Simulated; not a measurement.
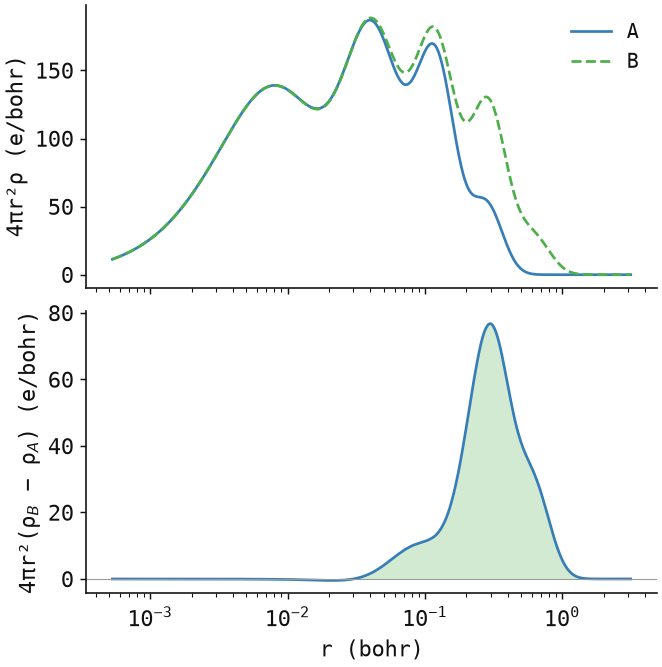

Two charge states of americium were computed: Am²⁴⁺ in [Xe] 4f14 5d3 (high spin); Am⁵⁷⁺ in [Kr] 4d2 (high spin). Computed with the in-house radial solver: scalar-relativistic Kohn-Sham, LB94 model potential, spin-polarised, spherical densities, finite nucleus.

The plot shows both radial densities and the radial density of run B less that of run A; on the logarithmic r axis, areas aren't charges.

> Which run is A and which is B? Where does the charge move?

A is Am⁵⁷⁺ in [Kr] 4d2 (high spin); B is Am²⁴⁺ in [Xe] 4f14 5d3 (high spin). B holds 33 electrons more than A where the difference is positive (most at r = 0.30 bohr) and hardly less anywhere, a net change of +33.

Of two timed runs behind this, the shorter needed 0.24 s of wall time and the longer 0.36 s, on one thread (processor not recorded).
